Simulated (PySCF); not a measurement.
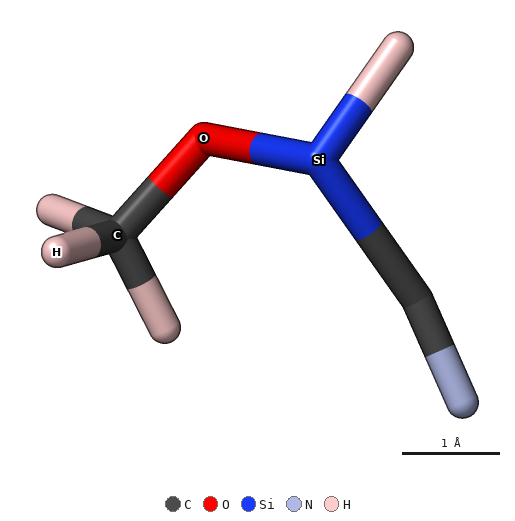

Figure 1. The structure as given in the input (stick view, seen at a tilt). Bond lengths as drawn: C–H 1.10 to 1.11 Å, C–N 1.17 Å, C–O 1.36 Å, C–Si 1.86 Å, H–Si 1.49 Å and O–Si 1.73 Å.

## Geometry relaxation, with input and output: C2H4NOSi (charge −1)

- system: C2H4NOSi, charge −1, SMILES CO[SiH-]C#N
- method: PBE0-D3(BJ)/def2-SVP geometry optimisation from the GFN2-xTB point and Hessian, gas phase (PySCF 2.14.0)

## Log
```
step      E/eV     max force
  0    -13537.75485   1.8824
  1    -13537.92666   0.8662
  2    -13537.97022   1.2996
  3    -13537.98226   0.2254
  4    -13537.98814   0.1917
  5    -13537.98302   0.9412
  6    -13537.99037   0.1196
  7    -13537.99088   0.1921
  8    -13537.99136   0.2194
  9    -13537.99162   0.1551
 10    -13537.99185   0.0521
 11    -13537.99187   0.0315
 12    -13537.99189   0.0098
```

## Trajectory as extended XYZ (Å, eV, eV/Å), 13 frames, from step=0 to step=12
```
9
Properties=species:S:1:pos:R:3:forces:R:3 step=0 energy=-13537.75485
C    -1.2571   -0.5470    0.0904   -0.2810  -0.2040   0.2030
O    -0.7010    0.4113   -0.6897    0.2570   0.1090  -0.7610
Si    0.6269    1.3016   -0.0235   -1.0200   1.4280   0.6810
C     1.9681    0.0369    0.1980    0.3580  -0.4250  -0.0100
N     2.7433   -0.6402    0.7455    0.4830  -0.4630   0.0040
H    -1.6923   -0.1288    1.0172   -0.1730  -0.0310   0.3600
H    -0.5248   -1.3112    0.4001    0.0750  -0.3760   0.1550
H    -2.0629   -1.0551   -0.4610   -0.2410  -0.2210  -0.0380
H     0.9867    1.9171   -1.3325    0.5420   0.1830  -0.5930
9
Properties=species:S:1:pos:R:3:forces:R:3 step=1 energy=-13537.92666
C    -1.2700   -0.5643    0.0845   -0.0480  -0.1080   0.0620
O    -0.6622    0.3384   -0.7461    0.2670   0.1820  -0.1040
Si    0.5752    1.3456    0.0048   -0.7020   0.5050  -0.0500
C     1.9674    0.0691    0.2287    0.3940  -0.2640   0.2060
N     2.7801   -0.6291    0.6962    0.0330  -0.0840  -0.1830
H    -1.6633   -0.0948    1.0140   -0.0640  -0.0460   0.1120
H    -0.5754   -1.3686    0.4079   -0.0550  -0.1500   0.0930
H    -2.1196   -1.0525   -0.4303   -0.0790  -0.0490  -0.0140
H     1.0548    1.9408   -1.3150    0.2540   0.0140  -0.1220
9
Properties=species:S:1:pos:R:3:forces:R:3 step=2 energy=-13537.97022
C    -1.2925   -0.5747    0.0867    0.0780  -0.0560   0.0280
O    -0.6256    0.2931   -0.7493    0.1100   0.0020   0.1360
Si    0.5500    1.3572    0.0241   -0.3120   0.2260  -0.1570
C     2.0007    0.1095    0.2427    0.9250  -0.7880   0.4610
N     2.8478   -0.6137    0.6242   -0.7410   0.6200  -0.4310
H    -1.7103   -0.0732    0.9920    0.0080  -0.0400   0.0020
H    -0.6406   -1.4010    0.4609   -0.1080   0.0550  -0.0170
H    -2.1392   -1.0501   -0.4466   -0.0390  -0.0200  -0.0260
H     1.0966    1.9375   -1.2901    0.0790   0.0020   0.0050
9
Properties=species:S:1:pos:R:3:forces:R:3 step=3 energy=-13537.98226
C    -1.2698   -0.5854    0.0907   -0.1080  -0.0760  -0.0220
O    -0.6279    0.3064   -0.7350    0.0750   0.0550  -0.0380
Si    0.5259    1.4161   -0.0051    0.0760   0.0420  -0.2080
C     1.9740    0.1392    0.2652   -0.0860   0.0010   0.1540
N     2.7553   -0.6361    0.6547    0.0880  -0.0280  -0.0750
H    -1.6372   -0.1224    1.0375   -0.0130  -0.0070  -0.0080
H    -0.6208   -1.4368    0.3989   -0.0230   0.0070  -0.0070
H    -2.1534   -1.0244   -0.4263    0.1000   0.0520   0.0720
H     1.1409    1.9280   -1.3360   -0.1090  -0.0470   0.1330
9
Properties=species:S:1:pos:R:3:forces:R:3 step=4 energy=-13537.98814
C    -1.2945   -0.5892    0.0886    0.0870  -0.0020  -0.0780
O    -0.5988    0.2727   -0.7361   -0.0880  -0.1100   0.1300
Si    0.5347    1.3976    0.0044   -0.0130  -0.1010  -0.0020
C     2.0113    0.1431    0.2737   -0.0370   0.0520   0.0550
N     2.8430   -0.5965    0.6277    0.0040   0.0050  -0.0480
H    -1.6697   -0.1014    1.0202    0.0260  -0.0080  -0.0340
H    -0.6823   -1.4634    0.4223   -0.0780   0.1250  -0.0440
H    -2.1808   -1.0053   -0.4408    0.0950   0.0550   0.0290
H     1.1240    1.9269   -1.3153    0.0040  -0.0170  -0.0070
9
Properties=species:S:1:pos:R:3:forces:R:3 step=5 energy=-13537.98302
C    -1.2948   -0.5816    0.0930    0.0240   0.1360   0.0500
O    -0.6119    0.2946   -0.7154    0.0040  -0.0180  -0.0930
Si    0.5345    1.4010    0.0139    0.0430  -0.0060   0.1270
C     1.9968    0.1290    0.2786    0.6870  -0.5270   0.1800
N     2.8563   -0.6138    0.5817   -0.7040   0.5850  -0.2190
H    -1.7299   -0.1048    1.0013   -0.0150   0.0620   0.0320
H    -0.6645   -1.4137    0.4653    0.1020  -0.1310   0.0280
H    -2.1296   -1.0378   -0.4654   -0.1610  -0.0960  -0.0800
H     1.1300    1.9116   -1.3082    0.0200  -0.0060  -0.0240
9
Properties=species:S:1:pos:R:3:forces:R:3 step=6 energy=-13537.99037
C    -1.2971   -0.5865    0.0862   -0.0010  -0.0100   0.0080
O    -0.6049    0.2727   -0.7362    0.0090  -0.0160   0.0290
Si    0.5292    1.3889    0.0106    0.0110  -0.0190  -0.0220
C     2.0096    0.1429    0.2820    0.0580  -0.0490   0.0500
N     2.8604   -0.5847    0.6175   -0.0820   0.0690  -0.0530
H    -1.6711   -0.0988    1.0183    0.0120  -0.0110  -0.0220
H    -0.6849   -1.4563    0.4181   -0.0210   0.0140   0.0050
H    -2.1803   -1.0026   -0.4421    0.0090   0.0130  -0.0010
H     1.1261    1.9088   -1.3097    0.0050   0.0080   0.0060
9
Properties=species:S:1:pos:R:3:forces:R:3 step=7 energy=-13537.99088
C    -1.3046   -0.5881    0.0876    0.0420   0.0300   0.0020
O    -0.5932    0.2585   -0.7328   -0.0010  -0.0280   0.0490
Si    0.5313    1.3816    0.0177    0.0140  -0.0300   0.0090
C     2.0233    0.1470    0.2768    0.1140  -0.0990   0.0640
N     2.8827   -0.5785    0.5965   -0.1370   0.1190  -0.0630
H    -1.6966   -0.0886    1.0048    0.0130   0.0120  -0.0050
H    -0.7048   -1.4561    0.4443   -0.0030   0.0070  -0.0070
H    -2.1768   -1.0050   -0.4534   -0.0450  -0.0240  -0.0310
H     1.1256    1.9138   -1.2969    0.0030   0.0130  -0.0190
9
Properties=species:S:1:pos:R:3:forces:R:3 step=8 energy=-13537.99136
C    -1.3143   -0.5925    0.0862    0.0100   0.0080  -0.0180
O    -0.5791    0.2373   -0.7306   -0.0180  -0.0470   0.0360
Si    0.5321    1.3717    0.0209    0.0050  -0.0120   0.0240
C     2.0380    0.1575    0.2837    0.1600  -0.1230   0.0350
N     2.9154   -0.5530    0.5888   -0.1680   0.1330  -0.0470
H    -1.6933   -0.0822    1.0033    0.0130  -0.0060  -0.0070
H    -0.7380   -1.4782    0.4423   -0.0270   0.0420  -0.0200
H    -2.1995   -0.9852   -0.4573    0.0250   0.0020   0.0080
H     1.1256    1.9092   -1.2926   -0.0010   0.0050  -0.0110
9
Properties=species:S:1:pos:R:3:forces:R:3 step=9 energy=-13537.99162
C    -1.3156   -0.5945    0.0868    0.0020   0.0260  -0.0090
O    -0.5681    0.2258   -0.7262   -0.0060  -0.0150  -0.0110
Si    0.5350    1.3692    0.0223   -0.0120   0.0010   0.0360
C     2.0452    0.1631    0.2815   -0.1040   0.0850  -0.0570
N     2.9155   -0.5519    0.5842    0.1180  -0.0880   0.0490
H    -1.6954   -0.0787    0.9996   -0.0040   0.0040   0.0080
H    -0.7506   -1.4828    0.4496    0.0000  -0.0020  -0.0080
H    -2.1995   -0.9809   -0.4622    0.0030  -0.0080   0.0050
H     1.1206    1.9152   -1.2910    0.0020  -0.0040  -0.0130
9
Properties=species:S:1:pos:R:3:forces:R:3 step=10 energy=-13537.99185
C    -1.3223   -0.5941    0.0857    0.0310   0.0120  -0.0040
O    -0.5640    0.2179   -0.7273   -0.0290  -0.0280   0.0330
Si    0.5359    1.3601    0.0288    0.0010  -0.0030   0.0010
C     2.0560    0.1634    0.2781   -0.0260   0.0180  -0.0120
N     2.9376   -0.5401    0.5789    0.0290  -0.0200   0.0120
H    -1.7047   -0.0718    0.9943    0.0080  -0.0020  -0.0070
H    -0.7643   -1.4848    0.4555   -0.0130   0.0180  -0.0090
H    -2.2051   -0.9791   -0.4655   -0.0020  -0.0020  -0.0080
H     1.1178    1.9130   -1.2837    0.0000   0.0070  -0.0050
9
Properties=species:S:1:pos:R:3:forces:R:3 step=11 energy=-13537.99187
C    -1.3259   -0.5940    0.0857    0.0060  -0.0040  -0.0030
O    -0.5640    0.2156   -0.7247   -0.0060  -0.0120   0.0050
Si    0.5378    1.3558    0.0306    0.0010   0.0060   0.0010
C     2.0607    0.1624    0.2770    0.0270  -0.0160   0.0030
N     2.9501   -0.5324    0.5774   -0.0240   0.0150  -0.0050
H    -1.7093   -0.0709    0.9930    0.0020   0.0010   0.0020
H    -0.7716   -1.4861    0.4566   -0.0070   0.0060  -0.0030
H    -2.2082   -0.9770   -0.4685    0.0030   0.0010   0.0000
H     1.1174    1.9111   -1.2824   -0.0020   0.0020   0.0010
9
Properties=species:S:1:pos:R:3:forces:R:3 step=12 energy=-13537.99189
C    -1.3278   -0.5948    0.0855   -0.0030  -0.0040  -0.0020
O    -0.5600    0.2097   -0.7242    0.0030   0.0000   0.0070
Si    0.5386    1.3533    0.0320   -0.0050  -0.0020  -0.0030
C     2.0657    0.1648    0.2766    0.0030  -0.0020  -0.0050
N     2.9559   -0.5291    0.5758   -0.0030   0.0020   0.0010
H    -1.7101   -0.0682    0.9914    0.0030  -0.0040  -0.0020
H    -0.7792   -1.4895    0.4584   -0.0050   0.0050  -0.0010
H    -2.2112   -0.9740   -0.4701    0.0080   0.0040   0.0040
H     1.1151    1.9123   -1.2808    0.0000   0.0010   0.0000
```

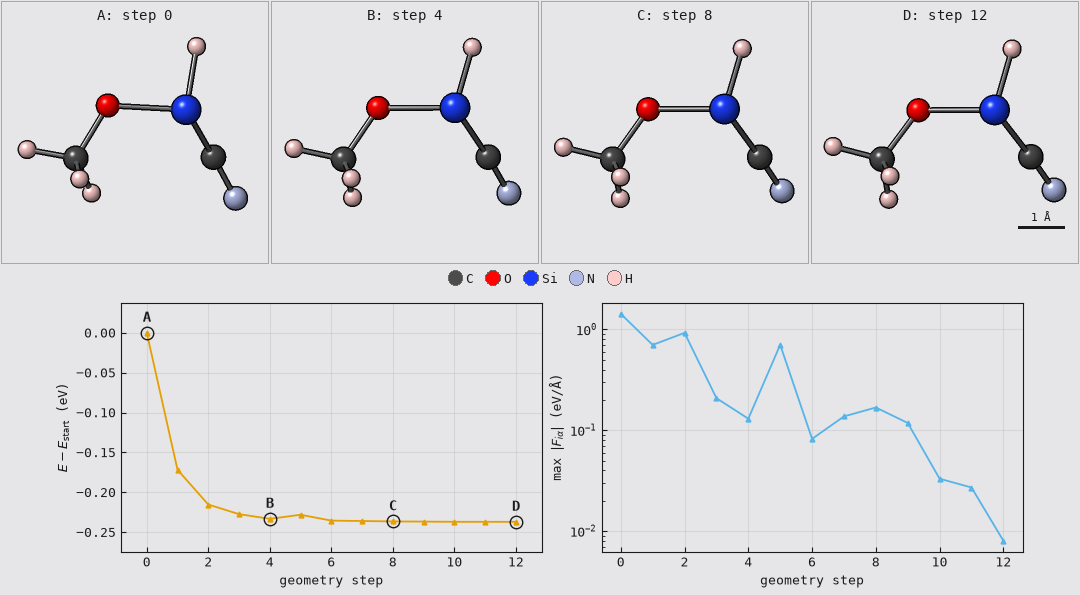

Figure 2. Frames of the relaxation (ball-and-stick view, seen at a tilt) above the curves, on which the letters mark them (steps are counted from 0).

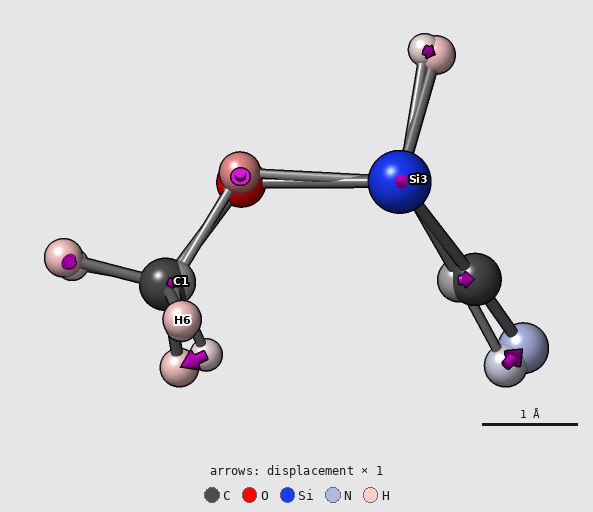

Figure 3. Start (faint) and end (solid) with the displacements as pink arrows, at true length (ball-and-stick view, seen at a tilt). The two geometries are laid on each other by the best rigid fit. The energy falls by 0.237 eV in 12 geometry steps. The largest force component goes from 1.4 to 0.008 eV/Å. The largest move after the best rigid fit is that of H7, 0.32 Å. By element the largest moves are H 0.32 Å, N 0.29 Å, O 0.25 Å, C 0.18 Å, Si 0.12 Å. Among the contacts that change: Si3–C4 1.857 → 1.950 Å, Si3–H9 1.491 → 1.539 Å, O2–Si3 1.732 → 1.757 Å, C1–O2 1.355 → 1.376 Å. Among the angles that change: Si3–C4–N5 158.7° → 172.4°, C4–Si3–H9 102.2° → 92.0°, O2–Si3–C4 104.5° → 98.4°. (Atoms are counted from 1 in the order of the input.)

The run was set up as follows.

## The input
```
{"job": {"xc": "PBE0", "basis": "def2-SVP", "kind": "refine"}, "charge": -1, "multiplicity": 1}
C     -1.257092    -0.547011     0.090416
O     -0.701018     0.411274    -0.689658
Si     0.626872     1.301572    -0.023454
C      1.968134     0.036910     0.197978
N      2.743315    -0.640241     0.745534
H     -1.692321    -0.128764     1.017233
H     -0.524778    -1.311176     0.400149
H     -2.062926    -1.055120    -0.460995
H      0.986750     1.917098    -1.332545
```

The first line tells a small driver script what to run in PySCF; the rest is the geometry in Å.

Command:
```bash
OMP_NUM_THREADS=1 python <driver script> task.json out
```

## Key numbers

- outcome: converged
- total energy: −497.512030 hartree
- hardware: 1 CPU thread, shared host
- wall time: 54 s
- peak memory: 0.49 GiB

Hardware used: one thread of Arm Neoverse V1. The machine was shared with other jobs.
